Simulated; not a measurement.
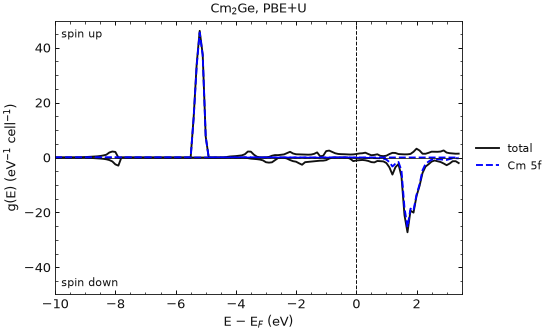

Density of states. Energies are counted from the Fermi level. The partial curves are projected on Löwdin-orthogonalised atomic shells. Spin-down states are drawn negative.

System: Cm₂Ge, space group Fm-3m (No. 225), 3 atoms in the cell, antifluorite type.

```
Cm Ge
1.0
     0.00000    3.54839    3.54839
     3.54839    0.00000    3.54839
     3.54839    3.54839    0.00000
Cm Ge
2 1
Cartesian
  1.7742 1.7742 1.7742
  5.3226 5.3226 5.3226
  0.0000 0.0000 0.0000
```

Computed with an electronic-structure code: DFT PBE+U, scalar-relativistic, plane waves, PAW, Ueff = 3 eV on Cm f, spin-polarised, 8×8×8 k mesh, 420 eV cutoff, Gaussian smearing of 0.05 eV.

### Metal or insulator, and how many states lie at the Fermi level?

It is a metal. The density of states at the Fermi level isn't well fixed here: it changes fast, and within 0.3 eV it runs from 1.1 to 2.8 per eV and cell.

### What do the unequal spin channels mean for the moment?

The two spin channels differ: the cell has a net moment of 15.5 μB, with spin up in the majority.

### Which states dominate at the Fermi level?

By projected weight, the states within 0.3 eV of the Fermi level are Cm 6d (85 %) and Ge 4p (10 %).

### Where is the centre of the Cm 5f band?

Over the range shown, the centre of the Cm 5f weight lies 1.7 eV below the Fermi level, and about 50 % of the shell is filled. The centres of the two spins are 7.0 eV apart (the exchange splitting).

The run may have settled in a state above the lowest, so this need not be the ground state. The structure was built from a prototype or by substitution, so it need not be a known phase. Spin-orbit coupling is left out, which matters for Cm.

Run time: the PBE+U single point behind this (3 atoms in its input) took 8.8 s (wall time) on 2 threads of Arm Neoverse V1, with a peak memory of 0.55 GiB. The command was `dft run input.yaml --threads 2 --pin off --max-ram 3072MiB --backend cpu --events-out ev --progress --plain --runs-dir out`. The host was shared, and the program was a development build.
